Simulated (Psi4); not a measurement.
# [NO3]− (nitrate) at FNO-CCSD/6-31G

Aim: the energy change on altering one bond length of [NO3]− (nitrate) at FNO-CCSD/6-31G, from 2 runs. 

The calculation is run with Psi4 1.11.

4 further runs of the same task are left out: 1 that didn't finish, 3 set aside as unsound or not needed.

### 1 The structure to begin with

[NO3]−: 4 atoms, total charge -1, spin state singlet. As SMILES, `O=[N+]([O-])[O-]`. Geometry: relaxed at GFN2-xTB.

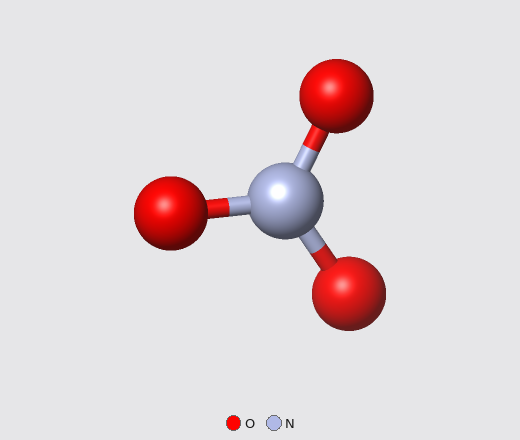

Viewed from a chosen angle; oxygen red, nitrogen light blue.

### 2 The energy at FNO-CCSD/6-31G

no3.dat reads:

```
memory 1600 MB

molecule {
  -1 1
  O      0.295750     0.520330     1.080370
  N     -0.005970    -0.003400     0.003140
  O      0.467940    -1.101740    -0.303400
  O     -0.757710     0.584820    -0.780120
  symmetry c1
  no_reorient
  no_com
}

set globals {
  basis 6-31G
  scf_type direct
  freeze_core true
}

E, wfn = energy('fno-ccsd', return_wfn=True)
print_variables()
```

Launch:

```bash
$ psi4 no3.dat no3.out -n 1
```

no3.out:

```text
Psi4 1.11 release

   => Loading Basis Set <=

    Name: 6-31G
    Role: ORBITAL
    Keyword: BASIS

         ---------------------------------------------------------
                                   SCF
                              RHF Reference
                        1 Threads,   1525 MiB Core
         ---------------------------------------------------------

  ==> Geometry <==

    Molecular point group: c1
    Full point group: C1

    Geometry (in Angstrom), charge = -1, multiplicity = 1:

       Center              X                  Y                   Z               Mass
    ------------   -----------------  -----------------  -----------------  -----------------
         O            0.295750000000     0.520330000000     1.080370000000    15.994914619570
         N           -0.005970000000    -0.003400000000     0.003140000000    14.003074004430
         O            0.467940000000    -1.101740000000    -0.303400000000    15.994914619570
         O           -0.757710000000     0.584820000000    -0.780120000000    15.994914619570

  Running in c1 symmetry.

  Rotational constants: A =      0.46083  B =      0.46062  C =      0.23037 [cm^-1]
  Rotational constants: A =  13815.29382  B =  13809.18565  C =   6906.32798 [MHz]
  Nuclear repulsion =  119.490016718017088

  Charge       = -1
  Multiplicity = 1
  Electrons    = 32
  Nalpha       = 16
  Nbeta        = 16

  ==> Algorithm <==

  SCF Algorithm Type is DIRECT.
  DIIS enabled.
  MOM disabled.
  Fractional occupation disabled.
  Guess Type is SAD.
  Energy threshold   = 1.00e-08
  Density threshold  = 1.00e-08
  Integral threshold = 1.00e-12

  ==> Primary Basis <==

  Basis Set: 6-31G
    Blend: 6-31G
    Number of shells: 20
    Number of basis functions: 36
    Number of Cartesian functions: 36
    Spherical Harmonics?: false
    Max angular momentum: 1

   => Loading Basis Set <=

    Name: (6-31G AUX)
    Role: JKFIT
    Keyword: DF_BASIS_SCF

  Starting with a DF guess...

  ==> Integral Setup <==

  DFHelper Memory: AOs need 0.004 GiB; user supplied 1.118 GiB.
  SCF_SUBTYPE=INCORE selected. In-core MEM_DF algorithm will be used.
  Using in-core AOs.

  ==> MemDFJK: Density-Fitted J/K Matrices <==

    J tasked:                   Yes
    K tasked:                   Yes
    wK tasked:                   No
    Memory [MiB]:              1144
    Algorithm:                 Core
    Schwarz Cutoff:           1E-12
    Mask sparsity (%):       0.4630
    Fitting Condition:        1E-10

   => Auxiliary Basis Set <=

  Basis Set: (6-31G AUX)
    Blend: CC-PVDZ-JKFIT
    Number of shells: 96
    Number of basis functions: 324
    Number of Cartesian functions: 324
    Spherical Harmonics?: false
    Max angular momentum: 3

  Minimum eigenvalue in the overlap matrix is 1.1936802435E-02.
  Reciprocal condition number of the overlap matrix is 3.0768440016E-03.
    Using symmetric orthogonalization.

  ==> Pre-Iterations <==

  SCF Guess: Superposition of Atomic Densities via on-the-fly atomic UHF (no occupation information).

   -------------------------
    Irrep   Nso     Nmo
   -------------------------
     A         36      36
   -------------------------
    Total      36      36
   -------------------------

  ==> Iterations <==

                           Total Energy        Delta E     RMS |[F,P]|

   @DF-RHF iter SAD:  -278.18961953961684   -2.78190e+02   0.00000e+00
   @DF-RHF iter   1:  -278.51190604657558   -3.22287e-01   2.18805e-02 DIIS/ADIIS
   @DF-RHF iter   2:  -278.64180336201878   -1.29897e-01   1.59802e-02 DIIS/ADIIS
   @DF-RHF iter   3:  -278.76320999277891   -1.21407e-01   1.24459e-03 DIIS/ADIIS
   @DF-RHF iter   4:  -278.76465873239471   -1.44874e-03   3.02884e-04 DIIS/ADIIS
   @DF-RHF iter   5:  -278.76478355122583   -1.24819e-04   1.10859e-04 DIIS/ADIIS
   @DF-RHF iter   6:  -278.76480252117750   -1.89700e-05   2.63787e-05 DIIS
   @DF-RHF iter   7:  -278.76480374796535   -1.22679e-06   5.46283e-06 DIIS
   @DF-RHF iter   8:  -278.76480377704439   -2.90790e-08   3.00070e-06 DIIS
   @DF-RHF iter   9:  -278.76480378233043   -5.28604e-09   2.06820e-07 DIIS
   @DF-RHF iter  10:  -278.76480378237648   -4.60432e-11   1.94607e-08 DIIS
   @DF-RHF iter  11:  -278.76480378237687   -3.97904e-13   6.48264e-09 DIIS

  DF guess converged.

  ==> DirectJK: Integral-Direct J/K Matrices <==

    J tasked:                  Yes
    K tasked:                  Yes
    wK tasked:                  No
    Integrals threads:           1
    Screening Type:           CSAM
    Screening Cutoff:        1E-12
    Incremental Fock:           No

   @RHF iter  12:  -278.76532034155224   -2.78765e+02   8.68577e-06 DIIS
   @RHF iter  13:  -278.76532037587350   -3.43213e-08   4.28430e-06 DIIS
   @RHF iter  14:  -278.76532038530360   -9.43010e-09   1.00183e-06 DIIS
   @RHF iter  15:  -278.76532038584446   -5.40865e-10   1.94634e-07 DIIS
   @RHF iter  16:  -278.76532038586669   -2.22258e-11   2.36273e-08 DIIS
   @RHF iter  17:  -278.76532038586714   -4.54747e-13   4.48299e-09 DIIS
  Energy and wave function converged.

  ==> Post-Iterations <==

    Orbital Energies [Eh]
    ---------------------

    Doubly Occupied:

       1A    -20.350163     2A    -20.350101     3A    -20.349967
       4A    -15.646893     5A     -1.438728     6A     -1.164255
       7A     -1.164024     8A     -0.616963     9A     -0.531251
      10A     -0.504034    11A     -0.504017    12A     -0.278644
      13A     -0.278616    14A     -0.225398    15A     -0.225353
      16A     -0.219373

    Virtual:

      17A      0.355674    18A      0.654096    19A      0.813967
      20A      0.814191    21A      1.128154    22A      1.206414
      23A      1.210657    24A      1.210667    25A      1.402455
      26A      1.402491    27A      1.429713    28A      1.457874
      29A      1.457911    30A      1.525618    31A      1.534451
      32A      1.534608    33A      1.604210    34A      1.848988
      35A      2.310355    36A      2.310520

    Final Occupation by Irrep:
              A
    DOCC [    16 ]
    NA   [    16 ]
    NB   [    16 ]

  @RHF Final Energy:  -278.76532038586714

   => Energetics <=

    Nuclear Repulsion Energy =            119.4900167180170882
    One-Electron Energy =                -628.8151123552959234
    Two-Electron Energy =                 230.5597752514116792
    Total Energy =                       -278.7653203858671418

Computation Completed

Properties will be evaluated at   0.000000,   0.000000,   0.000000 [a0]

Properties computed using the SCF density matrix

 Multipole Moments:

 ------------------------------------------------------------------------------------
     Multipole            Electronic (a.u.)      Nuclear  (a.u.)        Total (a.u.)
 ------------------------------------------------------------------------------------

 L = 1.  Multiply by 2.5417464519 to convert [e a0] to [Debye]
 Dipole X            :         -0.0233733            0.0114328           -0.0119405
 Dipole Y            :         -0.0133579            0.0065762           -0.0067817
 Dipole Z            :          0.0114756           -0.0060849            0.0053907
 Magnitude           :                                                    0.0147521

 ------------------------------------------------------------------------------------

	total time  =          1 seconds =       0.02 minutes
 MINTS: Wrapper to libmints.

   Calculation information:
      Number of threads:                 1
      Number of atoms:                   4
      Number of AO shells:              20
      Number of SO shells:              20
      Number of primitives:             56
      Number of atomic orbitals:        36
      Number of basis functions:        36

      Number of irreps:                  1
      Integral cutoff                 1.00e-12
      Number of functions per irrep: [  36 ]

 OEINTS: Overlap, kinetic, potential, dipole, and quadrupole integrals
         stored in file 35.

      Computing two-electron integrals...done
      Computed 216419 non-zero two-electron integrals.
        Stored in file 33.

        *******************************************************
        *                                                     *
        *               Frozen Natural Orbitals               *
        *                                                     *
        *******************************************************

        ==> Transform (OV|OV) integrals <==

	Presorting SO-basis two-electron integrals.
	Sorting File: SO Ints (nn|nn) nbuckets = 1
	Constructing frozen core operators
	Starting first half-transformation.
	Sorting half-transformed integrals.
	First half integral transformation complete.
	Starting second half-transformation.
	Two-electron integral transformation complete.

        ==> Build MP2 amplitudes, OPDM, and NOs <==

        OS MP2 correlation energy:            -0.359538432844
        SS MP2 correlation energy:            -0.138318321649
        MP2 correlation energy:               -0.497856754493
      * MP2 total energy:                   -279.263177140360

        Cutoff for significant NO occupancy: 1.000e-06

        No. virtuals per irrep (original):  [  20 ]
        No. virtuals per irrep (truncated): [  20 ]

        Retaining 20 of 20 virtual orbitals.

	total time  =          0 seconds =       0.00 minutes

        ==> Transform all two-electron integrals <==

	Presorting SO-basis two-electron integrals.
	Sorting File: SO Ints (nn|nn) nbuckets = 1
	Constructing frozen core operators
	Starting first half-transformation.
	Sorting half-transformed integrals.
	First half integral transformation complete.
	Starting second half-transformation.
	Two-electron integral transformation complete.

	total time  =          0 seconds =       0.00 minutes

        **********************************************************
        *                                                        *
        *                   CCSD Integral Sort                   *
        *                                                        *
        **********************************************************

        CC integral sort will use                      2.20 mb

        Number of (ab|cd) temporary files:                2
        Number of (ab|ci) temporary files:                3
        Starting temporary file number:                 270

        Initial sort........done.

        Sort (IJ|KL)........done.
        Sort (IJ|KA) 1/2....done.
        Sort (IJ|KA) 2/2....done.
        Sort (IA|JB)........done.
        Sort (IJ|AB)........done.
        Sort (IA|BC) 1/3....done.
        Sort (IA|BC) 2/3....done.
        Sort (IA|BC) 3/3....done.
        Sort (AB|CD) 1/2....done.
        Sort (AB|CD) 2/2....done.

	total time  =          1 seconds =       0.02 minutes

        *****************************************************
        *                                                   *
        *                       CCSD                        *
        *                                                   *
        *****************************************************

  ==> Input parameters <==

        Freeze core orbitals?                 yes
        Use frozen natural orbitals?          yes
        r_convergence:                  1.000e-07
        e_convergence:                  1.000e-06
        Number of DIIS vectors:                 8
        Number of frozen core orbitals:         4
        Number of active occupied orbitals:    12
        Number of active virtual orbitals:     20
        Number of frozen virtual orbitals:      0

  ==> Memory <==

        available memory =                           1525.88 mb
        minimum memory requirements for CCSD =          1.33 mb

  ==> Define tiling <==

        v(ab,cd) diagrams will be evaluated in   1 blocks.
        v(ab,ci) diagrams will be evaluated in   1 blocks over ov2.
        v(ab,ci) diagrams will be evaluated in   1 blocks over ov.

  Allocate cpu memory (     2.06 mb).....done.
  Initialize cpu memory..................done.

  ==> MP4(SDQ) <==

        1st-order doubles amplitudes...............done.
        MP2 energy.................................done.
        MP3 energy.................................done.
        2nd-order singles and doubles amplitudes...done.
        MP4(SD)....................................done.
        MP4(Q).....................................done.

  Begin singles and doubles coupled cluster iterations

   Iter  DIIS          Energy       d(Energy)          |d(T)|     time
      0   0 1   -0.4843018936   -0.4843018936    0.0252304605        0
      1   1 1   -0.4831381063    0.0011637873    0.0115832065        0
      2   2 1   -0.4852217528   -0.0020836465    0.0050904707        0
      3   3 1   -0.4858657753   -0.0006440225    0.0025224825        0
      4   4 1   -0.4858077430    0.0000580324    0.0002654028        0
      5   5 1   -0.4858032326    0.0000045104    0.0000618039        0
      6   6 1   -0.4858028357    0.0000003968    0.0000166678        0
      7   7 1   -0.4858025885    0.0000002473    0.0000041440        0
      8   8 1   -0.4858026183   -0.0000000299    0.0000009674        0
      9   8 2   -0.4858026327   -0.0000000143    0.0000003011        0
     10   8 3   -0.4858026233    0.0000000094    0.0000001215        0
     11   8 4   -0.4858026264   -0.0000000030    0.0000000788        0

  CCSD iterations converged!

        T1 diagnostic:                         0.017012191282
        D1 diagnostic:                         0.065311181048

        OS MP2 FNO correction:                 0.000000000000
        SS MP2 FNO correction:                 0.000000000000
        MP2 FNO correction:                    0.000000000000

        OS MP2 correlation energy:            -0.359538432844
        SS MP2 correlation energy:            -0.138318321649
        MP2 correlation energy:               -0.497856754493
      * MP2 total energy:                   -279.263177140360

        OS MP2.5 correlation energy:          -0.357571524555
        SS MP2.5 correlation energy:          -0.125578317879
        MP2.5 correlation energy:             -0.483149842434
      * MP2.5 total energy:                 -279.248470228301

        OS MP3 correlation energy:            -0.355604616266
        SS MP3 correlation energy:            -0.112838314109
        MP3 correlation energy:               -0.468442930374
      * MP3 total energy:                   -279.233763316242

        OS MP4(SDQ) correlation energy:       -0.372465829058
        SS MP4(SDQ) correlation energy:       -0.109743292526
        MP4(SDQ) correlation energy:          -0.487132216242
      * MP4(SDQ) total energy:              -279.252452602109

        OS CCSD correlation energy:           -0.374657233398
        SS CCSD correlation energy:           -0.111145392967
        CCSD correlation energy:              -0.485802626365
      * CCSD total energy:                  -279.251123012232

  Total time for CCSD iterations:        0.17 s (user)
                                         0.27 s (system)
                                            0 s (total)

  Time per iteration:                    0.01 s (user)
                                         0.02 s (system)
                                         0.00 s (total)

	total time  =          0 seconds =       0.00 minutes

  Variable Map:
  ----------------------------------------------------------------------------
  "CC D1 DIAGNOSTIC"                       =>       0.065311181048
  "CC T1 DIAGNOSTIC"                       =>       0.017012191282
  "CCSD CORRELATION ENERGY"                =>      -0.485802626365
  "CCSD DOUBLES ENERGY"                    =>      -0.485802626365
  "CCSD ITERATIONS"                        =>      12.000000000000
  "CCSD OPPOSITE-SPIN CORRELATION ENERGY"  =>      -0.374657233398
  "CCSD SAME-SPIN CORRELATION ENERGY"      =>      -0.111145392967
  "CCSD SINGLES ENERGY"                    =>       0.000000000000
  "CCSD TOTAL ENERGY"                      =>    -279.251123012232
  "CURRENT CORRELATION ENERGY"             =>      -0.485802626365
  "CURRENT ENERGY"                         =>    -279.251123012232
  "CURRENT REFERENCE ENERGY"               =>    -278.765320385867
  "DD SOLVATION ENERGY"                    =>       0.000000000000
  "HF KINETIC ENERGY"                      =>     279.243528030887
  "HF POTENTIAL ENERGY"                    =>    -558.008848416754
  "HF TOTAL ENERGY"                        =>    -278.765320385867
  "HF VIRIAL RATIO"                        =>       1.998287488887
  "MP2 CORRELATION ENERGY"                 =>      -0.497856754493
  "MP2 DOUBLES ENERGY"                     =>      -0.497856754493
  "MP2 OPPOSITE-SPIN CORRELATION ENERGY"   =>      -0.359538432844
  "MP2 SAME-SPIN CORRELATION ENERGY"       =>      -0.138318321649
  "MP2 SINGLES ENERGY"                     =>       0.000000000000
  "MP2 TOTAL ENERGY"                       =>    -279.263177140360
  "MP2.5 CORRELATION ENERGY"               =>      -0.483149842434
  "MP2.5 DOUBLES ENERGY"                   =>      -0.483149842434
  "MP2.5 OPPOSITE-SPIN CORRELATION ENERGY" =>      -0.357571524555
  "MP2.5 SAME-SPIN CORRELATION ENERGY"     =>      -0.125578317879
  "MP2.5 SINGLES ENERGY"                   =>       0.000000000000
  "MP2.5 TOTAL ENERGY"                     =>    -279.248470228301
  "MP3 CORRELATION ENERGY"                 =>      -0.468442930374
  "MP3 DOUBLES ENERGY"                     =>      -0.468442930374
  "MP3 OPPOSITE-SPIN CORRELATION ENERGY"   =>      -0.355604616266
  "MP3 SAME-SPIN CORRELATION ENERGY"       =>      -0.112838314109
  "MP3 SINGLES ENERGY"                     =>       0.000000000000
  "MP3 TOTAL ENERGY"                       =>    -279.233763316242
  "MP4(SDQ) CORRELATION ENERGY"            =>      -0.487132216242
  "MP4(SDQ) TOTAL ENERGY"                  =>    -279.252452602109
  "NUCLEAR REPULSION ENERGY"               =>     119.490016718017
  "ONE-ELECTRON ENERGY"                    =>    -628.815112355296
  "PCM POLARIZATION ENERGY"                =>       0.000000000000
  "PE ENERGY"                              =>       0.000000000000
  "SCF ITERATION ENERGY"                   =>    -278.765320385867
  "SCF ITERATIONS"                         =>      17.000000000000
  "SCF TOTAL ENERGY"                       =>    -278.765320385867
  "TWO-ELECTRON ENERGY"                    =>     230.559775251412

  Array Variable Map:
  ----------------------------------------------------------------------------
  "CURRENT DIPOLE"                         =>      -0.011940476140 ... 0.005390686350 1 by 3
  "SCF DIPOLE"                             =>      -0.011940476140 ... 0.005390686350 1 by 3
  "SCF TOTAL ENERGIES"                     =>    -278.765320341552 ... -278.765320385867 1 by 6

    Psi4 run time: 0:00:02.50
```

Wall time 3.9 s (1 thread of Intel Xeon Platinum 8259CL at 2.50GHz (Skylake/Cascade Lake), shared host); peak memory 0.2 GiB.

[end of part 1 of 2]
